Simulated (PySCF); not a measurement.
# C₂H₅ClGeSi: core binding energies at several levels of theory, part 2 of 4

PySCF 2.14.0. Atoms count from 0. Earlier steps stand in the parts before.

**5. Core holes by ΔSCF: PBE0, X2C**

Job settings and geometry (Å):

```
{"job": {"kind": "xps", "xc": "PBE0"}, "charge": 0, "multiplicity": 1}
Cl     6.002609     2.787734     0.209135
Si     5.317400     0.939060     0.824325
C      3.492606     0.961627     0.871161
C      2.269372     0.989687     0.900194
Ge     0.365328     1.059989     0.941180
H      5.785528    -0.085230    -0.145756
H      5.853514     0.665796     2.183534
H     -0.173770    -0.375262     0.874635
H     -0.112670     1.872142    -0.269797
H     -0.066686     1.736300     2.248976
```

With the program's defaults for keys left out, this is: delta-SCF UKS PBE0, pcX-2 on the ionised atom, pcseg-1 elsewhere, spin-free X2C.

Output:

```text
ground state, core basis on atom 0 (Cl), 158 functions
  cycle   1  E = -2924.20542239  |g| = 3.77e-01
  cycle   2  E = -2924.20034070  |g| = 4.00e-01
  cycle   3  E = -2924.24451230  |g| = 2.82e-02
  cycle   4  E = -2924.24467813  |g| = 1.48e-02
  cycle   5  E = -2924.24471622  |g| = 9.35e-03
  cycle   6  E = -2924.24473398  |g| = 2.93e-03
  cycle   7  E = -2924.24473606  |g| = 3.70e-04
  E(ground) = -2924.24722598 Eh
hole in Cl 1s of atom 0
  cycle   1  E = -2819.15961018  |g| = 5.51e+00
  cycle   2  E = -2819.84129762  |g| = 1.97e+00
  cycle   3  E = -2820.26478990  |g| = 5.80e-01
  cycle   4  E = -2820.31222957  |g| = 4.11e-01
  cycle   5  E = -2820.40136587  |g| = 1.37e-01
  cycle   6  E = -2820.41059465  |g| = 2.23e-02
  cycle   7  E = -2820.41089945  |g| = 6.04e-03
  cycle   8  E = -2820.41092064  |g| = 9.16e-04
  cycle   9  E = -2820.41092191  |g| = 2.08e-04
  E(ion) = -2820.41335575 Eh   <S^2> = 0.7512   hole on atom = 1.000   binding energy = 2825.464 eV
hole in Cl 2p of atom 0
  cycle   1  E = -2916.21034315  |g| = 1.65e+00
  cycle   2  E = -2916.37331580  |g| = 1.08e+00
  cycle   3  E = -2916.64464820  |g| = 2.31e-01
  cycle   4  E = -2916.64761998  |g| = 2.24e-01
  cycle   5  E = -2916.67427527  |g| = 4.22e-02
  cycle   6  E = -2916.67522761  |g| = 9.80e-03
  cycle   7  E = -2916.67528607  |g| = 8.44e-04
  cycle   8  E = -2916.67528706  |g| = 3.08e-04
  E(ion) = -2916.67772861 Eh   <S^2> = 0.7524   hole on atom = 1.001   binding energy = 205.977 eV
  2p3/2 = 205.330 eV   2p1/2 = 206.977 eV
ground state, core basis on atom 1 (Si), 158 functions
  cycle   1  E = -2924.12768725  |g| = 2.10e-01
  cycle   2  E = -2924.12759457  |g| = 4.08e-02
  cycle   3  E = -2924.12686883  |g| = 6.39e-02
  cycle   4  E = -2924.12786910  |g| = 1.68e-02
  cycle   5  E = -2924.12793727  |g| = 1.71e-03
  cycle   6  E = -2924.12793826  |g| = 7.57e-05
  E(ground) = -2924.13073793 Eh
hole in Si 1s of atom 1
  cycle   1  E = -2855.21682933  |g| = 4.38e+00
  cycle   2  E = -2855.24492770  |g| = 2.08e+00
  cycle   3  E = -2855.54047120  |g| = 1.13e+00
  cycle   4  E = -2856.11668334  |g| = 5.79e-01
  cycle   5  E = -2856.27786366  |g| = 1.88e-01
  cycle   6  E = -2856.29612564  |g| = 3.22e-02
  cycle   7  E = -2856.29675790  |g| = 6.85e-03
  cycle   8  E = -2856.29678683  |g| = 1.95e-03
  cycle   9  E = -2856.29679186  |g| = 6.16e-04
  cycle  10  E = -2856.29679298  |g| = 1.96e-04
  E(ion) = -2856.29953794 Eh   <S^2> = 0.7518   hole on atom = 1.000   binding energy = 1845.781 eV
hole in Si 2p of atom 1
  cycle   1  E = -2919.82956028  |g| = 1.22e+00
  cycle   2  E = -2919.58351094  |g| = 1.17e+00
  cycle   3  E = -2919.98243499  |g| = 5.67e-01
  cycle   4  E = -2920.14269441  |g| = 1.95e-01
  cycle   5  E = -2920.15969286  |g| = 6.34e-02
  cycle   6  E = -2920.16189633  |g| = 1.01e-02
  cycle   7  E = -2920.16196827  |g| = 1.47e-03
  cycle   8  E = -2920.16196875  |g| = 6.88e-04
  cycle   9  E = -2920.16196897  |g| = 2.81e-04
  E(ion) = -2920.16473690 Eh   <S^2> = 0.7529   hole on atom = 1.002   binding energy = 107.920 eV
  2p3/2 = 107.661 eV   2p1/2 = 108.280 eV
ground state, core basis on atom 2 (C), 147 functions
  cycle   1  E = -2924.06275970  |g| = 6.06e-02
  cycle   2  E = -2924.06252038  |g| = 3.65e-02
  cycle   3  E = -2924.06227771  |g| = 4.82e-02
  cycle   4  E = -2924.06286802  |g| = 5.31e-03
  cycle   5  E = -2924.06287829  |g| = 3.83e-04
  E(ground) = -2924.06544925 Eh
hole in C 1s of atom 2
  cycle   1  E = -2912.83358407  |g| = 1.52e+00
  cycle   2  E = -2911.75381671  |g| = 1.97e+00
  cycle   3  E = -2913.29024209  |g| = 5.03e-01
  cycle   4  E = -2913.36257956  |g| = 3.29e-01
  cycle   5  E = -2913.41283551  |g| = 7.69e-02
  cycle   6  E = -2913.41702601  |g| = 1.27e-02
  cycle   7  E = -2913.41719552  |g| = 6.96e-03
  cycle   8  E = -2913.41730872  |g| = 3.90e-03
  cycle   9  E = -2913.41738415  |g| = 1.95e-03
  cycle  10  E = -2913.41739648  |g| = 3.92e-04
  E(ion) = -2913.41991594 Eh   <S^2> = 0.8007   hole on atom = 1.000   binding energy = 289.680 eV
ground state, core basis on atom 3 (C), 147 functions
  cycle   1  E = -2924.06350857  |g| = 6.51e-02
  cycle   2  E = -2924.06237542  |g| = 7.34e-02
  cycle   3  E = -2924.06327603  |g| = 4.32e-02
  cycle   4  E = -2924.06375276  |g| = 1.44e-03
  cycle   5  E = -2924.06375229  |g| = 1.69e-04
  E(ground) = -2924.06636318 Eh
hole in C 1s of atom 3
  cycle   1  E = -2912.82079716  |g| = 1.52e+00
  cycle   2  E = -2911.26690761  |g| = 2.18e+00
  cycle   3  E = -2913.30030772  |g| = 4.20e-01
  cycle   4  E = -2913.38381325  |g| = 2.16e-01
  cycle   5  E = -2913.40557209  |g| = 6.98e-02
  cycle   6  E = -2913.40827247  |g| = 2.92e-02
  cycle   7  E = -2913.40875678  |g| = 8.70e-03
  cycle   8  E = -2913.40893623  |g| = 5.11e-03
  cycle   9  E = -2913.40905035  |g| = 3.24e-03
  cycle  10  E = -2913.40908853  |g| = 5.94e-04
  cycle  11  E = -2913.40909016  |g| = 1.59e-04
  E(ion) = -2913.41168245 Eh   <S^2> = 0.8124   hole on atom = 1.000   binding energy = 289.929 eV
```

It took 43 s on 1 thread of Arm Neoverse V2, shared host; peak memory 0.66 GiB.

Binding energies by hole, beside the orbital energy of the ground state; the difference holds orbital relaxation and, for a density functional, its self-interaction error:

```csv
hole,stands for,environment,ΔSCF (eV; 2p as the shell's mean),−ε (eV),⟨S²⟩
Cl1s on Cl0,Cl0,chlorine bonded to Si,2825.46,2777.0,0.751
Cl2p on Cl0,Cl0,chlorine bonded to Si,205.88,197.5,0.752
Si1s on Si1,Si1,"silicon bonded to C, Cl, 2 H",1845.78,1808.1,0.752
Si2p on Si1,Si1,"silicon bonded to C, Cl, 2 H",107.87,100.9,0.753
C1s on C2,C2,alkyne carbon,289.68,278.6,0.801
C1s on C3,C3,alkyne carbon,289.93,279.0,0.812
```

With the spin-orbit splitting: Cl0 2p3/2 205.33, 2p1/2 206.98 eV; Si1 2p3/2 107.66, 2p1/2 108.28 eV. The table gives each 2p level as the mean over the whole 2p shell (two parts 2p3/2, one part 2p1/2), which differs a little from the single hole in the log.

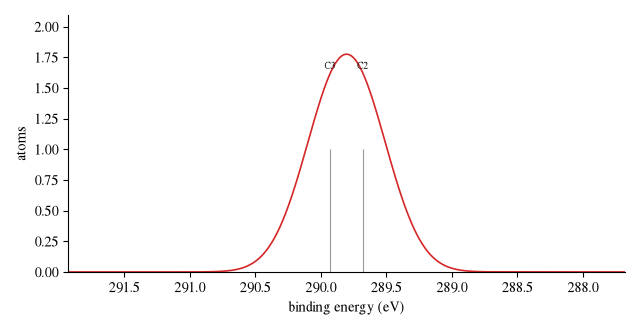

The C1s photoelectron lines, weighted by the number of atoms. Lines are broadened to a width of 0.60 eV (Gaussian).

**6. X-ray photoelectron lines: PBE, X2C**

The job, as its differences from that of step 5:

```diff
@@ -1,2 +1,2 @@
-{"job": {"kind": "xps", "xc": "PBE0"}, "charge": 0, "multiplicity": 1}
+{"job": {"kind": "xps", "xc": "PBE"}, "charge": 0, "multiplicity": 1}
 Cl     6.002609     2.787734     0.209135
```

Level: delta-SCF UKS PBE, pcX-2 on the ionised atom, pcseg-1 elsewhere, spin-free X2C.

Output:

```text
ground state, core basis on atom 0 (Cl), 158 functions
  cycle   1  E = -2924.07656770  |g| = 4.63e-01
  cycle   2  E = -2923.99599172  |g| = 6.91e-01
  cycle   3  E = -2924.13366353  |g| = 7.55e-02
  cycle   4  E = -2924.13436522  |g| = 6.89e-02
  cycle   5  E = -2924.13532272  |g| = 3.25e-02
  cycle   6  E = -2924.13560639  |g| = 5.76e-03
  cycle   7  E = -2924.13561162  |g| = 1.59e-03
  cycle   8  E = -2924.13561197  |g| = 2.36e-04
  E(ground) = -2924.13908097 Eh
hole in Cl 1s of atom 0
  cycle   1  E = -2819.09515460  |g| = 5.56e+00
  cycle   2  E = -2818.58517299  |g| = 2.58e+00
  cycle   3  E = -2811.39616773  |g| = 2.75e+00
  cycle   4  E = -2820.16979365  |g| = 4.96e-01
  cycle   5  E = -2820.13701140  |g| = 5.45e-01
  cycle   6  E = -2820.35182915  |g| = 9.47e-02
  cycle   7  E = -2820.34834039  |g| = 1.22e-01
  cycle   8  E = -2820.35651748  |g| = 2.39e-02
  cycle   9  E = -2820.35679558  |g| = 8.45e-03
  cycle  10  E = -2820.35683353  |g| = 1.73e-03
  cycle  11  E = -2820.35683580  |g| = 2.98e-04
  E(ion) = -2820.36024772 Eh   <S^2> = 0.7509   hole on atom = 1.000   binding energy = 2823.966 eV
hole in Cl 2p of atom 0
  cycle   1  E = -2916.11341385  |g| = 1.67e+00
  cycle   2  E = -2915.31692328  |g| = 1.66e+00
  cycle   3  E = -2916.27930143  |g| = 6.71e-01
  cycle   4  E = -2916.41353368  |g| = 5.54e-01
  cycle   5  E = -2916.56210931  |g| = 1.93e-01
  cycle   6  E = -2916.57964044  |g| = 6.81e-02
  cycle   7  E = -2916.58267715  |g| = 9.09e-03
  cycle   8  E = -2916.58273229  |g| = 3.93e-03
  cycle   9  E = -2916.58274001  |g| = 1.08e-03
  cycle  10  E = -2916.58273834  |g| = 2.42e-04
  E(ion) = -2916.58615997 Eh   <S^2> = 0.7514   hole on atom = 1.001   binding energy = 205.525 eV
  2p3/2 = 204.850 eV   2p1/2 = 206.511 eV
ground state, core basis on atom 1 (Si), 158 functions
  cycle   1  E = -2924.01740231  |g| = 2.69e-01
  cycle   2  E = -2924.01653988  |g| = 7.47e-02
  cycle   3  E = -2924.00830779  |g| = 1.87e-01
  cycle   4  E = -2924.01746463  |g| = 3.51e-02
  cycle   5  E = -2924.01774075  |g| = 5.81e-03
  cycle   6  E = -2924.01775190  |g| = 4.47e-04
  E(ground) = -2924.02162076 Eh
hole in Si 1s of atom 1
  cycle   1  E = -2855.14314597  |g| = 4.42e+00
  cycle   2  E = -2852.66654753  |g| = 3.02e+00
  cycle   3  E = -2833.85722947  |g| = 3.43e+00
  cycle   4  E = -2853.75818395  |g| = 1.32e+00
  cycle   5  E = -2855.96184371  |g| = 6.40e-01
  cycle   6  E = -2856.12354877  |g| = 3.75e-01
  cycle   7  E = -2856.20826144  |g| = 1.76e-01
  cycle   8  E = -2856.22426684  |g| = 1.08e-01
  cycle   9  E = -2856.23262840  |g| = 3.42e-02
  cycle  10  E = -2856.23334662  |g| = 8.37e-03
  cycle  11  E = -2856.23339456  |g| = 4.08e-03
  cycle  12  E = -2856.23340526  |g| = 9.62e-04
  cycle  13  E = -2856.23340713  |g| = 1.93e-04
  E(ion) = -2856.23721288 Eh   <S^2> = 0.7514   hole on atom = 1.000   binding energy = 1844.508 eV
hole in Si 2p of atom 1
  cycle   1  E = -2919.73132220  |g| = 1.23e+00
  cycle   2  E = -2918.00690283  |g| = 1.95e+00
  cycle   3  E = -2919.60316357  |g| = 8.49e-01
  cycle   4  E = -2919.89394099  |g| = 5.76e-01
  cycle   5  E = -2920.05555705  |g| = 1.44e-01
  cycle   6  E = -2920.06544321  |g| = 5.56e-02
  cycle   7  E = -2920.06774376  |g| = 1.02e-02
  cycle   8  E = -2920.06779617  |g| = 4.70e-03
  cycle   9  E = -2920.06780866  |g| = 1.80e-03
  cycle  10  E = -2920.06781103  |g| = 4.41e-04
  E(ion) = -2920.07164474 Eh   <S^2> = 0.7518   hole on atom = 1.002   binding energy = 107.484 eV
  2p3/2 = 107.211 eV   2p1/2 = 107.840 eV
ground state, core basis on atom 2 (C), 147 functions
  cycle   1  E = -2923.95169130  |g| = 7.69e-02
  cycle   2  E = -2923.95007537  |g| = 8.23e-02
  cycle   3  E = -2923.94942043  |g| = 9.75e-02
  cycle   4  E = -2923.95185006  |g| = 1.51e-02
  cycle   5  E = -2923.95192875  |g| = 1.83e-03
  cycle   6  E = -2923.95192919  |g| = 3.36e-04
  E(ground) = -2923.95546155 Eh
hole in C 1s of atom 2
  cycle   1  E = -2912.73716931  |g| = 1.53e+00
  cycle   2  E = -2909.42190188  |g| = 2.78e+00
  cycle   3  E = -2913.12159940  |g| = 5.10e-01
  cycle   4  E = -2912.97783413  |g| = 7.95e-01
  cycle   5  E = -2913.28920343  |g| = 2.48e-01
  cycle   6  E = -2913.32070840  |g| = 5.61e-02
  cycle   7  E = -2913.32191624  |g| = 2.76e-02
  cycle   8  E = -2913.32244433  |g| = 3.66e-03
  cycle   9  E = -2913.32245519  |g| = 1.50e-03
  cycle  10  E = -2913.32245892  |g| = 6.91e-04
  cycle  11  E = -2913.32246048  |g| = 2.09e-04
  E(ion) = -2913.32594497 Eh   <S^2> = 0.7804   hole on atom = 1.000   binding energy = 289.244 eV
ground state, core basis on atom 3 (C), 147 functions
  cycle   1  E = -2923.95208276  |g| = 8.15e-02
  cycle   2  E = -2923.94741501  |g| = 1.39e-01
  cycle   3  E = -2923.95103342  |g| = 7.38e-02
  cycle   4  E = -2923.95246795  |g| = 4.43e-03
  cycle   5  E = -2923.95247501  |g| = 7.88e-04
  cycle   6  E = -2923.95247605  |g| = 3.39e-04
  E(ground) = -2923.95605039 Eh
hole in C 1s of atom 3
  cycle   1  E = -2912.72486001  |g| = 1.53e+00
  cycle   2  E = -2906.60615912  |g| = 3.04e+00
  cycle   3  E = -2912.65933856  |g| = 9.54e-01
  cycle   4  E = -2912.85822711  |g| = 9.68e-01
  cycle   5  E = -2913.22802434  |g| = 4.04e-01
  cycle   6  E = -2913.30993425  |g| = 7.83e-02
  cycle   7  E = -2913.31325376  |g| = 3.64e-02
  cycle   8  E = -2913.31420776  |g| = 1.01e-02
  cycle   9  E = -2913.31427196  |g| = 2.70e-03
  cycle  10  E = -2913.31427902  |g| = 9.19e-04
  cycle  11  E = -2913.31428146  |g| = 5.82e-04
  cycle  12  E = -2913.31428334  |g| = 1.15e-04
  E(ion) = -2913.31786316 Eh   <S^2> = 0.7856   hole on atom = 1.000   binding energy = 289.480 eV
```

Wall time 17 s (1 thread of Arm Neoverse V2, shared host); peak memory 0.5 GiB.

Binding energies by hole, beside the orbital energy of the ground state; the difference holds orbital relaxation and, for a density functional, its self-interaction error:

```csv
hole,stands for,environment,ΔSCF (eV; 2p as the shell's mean),−ε (eV),⟨S²⟩
Cl1s on Cl0,Cl0,chlorine bonded to Si,2823.97,2748.4,0.751
Cl2p on Cl0,Cl0,chlorine bonded to Si,205.40,190.1,0.751
Si1s on Si1,Si1,"silicon bonded to C, Cl, 2 H",1844.51,1784.9,0.751
Si2p on Si1,Si1,"silicon bonded to C, Cl, 2 H",107.42,95.3,0.752
C1s on C2,C2,alkyne carbon,289.24,269.3,0.780
C1s on C3,C3,alkyne carbon,289.48,269.6,0.786
```

With the spin-orbit splitting: Cl0 2p3/2 204.85, 2p1/2 206.51 eV; Si1 2p3/2 107.21, 2p1/2 107.84 eV. The table gives each 2p level as the mean over the whole 2p shell (two parts 2p3/2, one part 2p1/2), which differs a little from the single hole in the log.

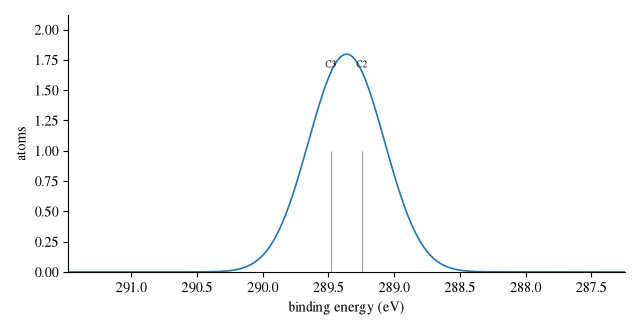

The C1s photoelectron lines, weighted by the number of atoms. Lines are broadened to a width of 0.60 eV (Gaussian).

[end of part 2 of 4]
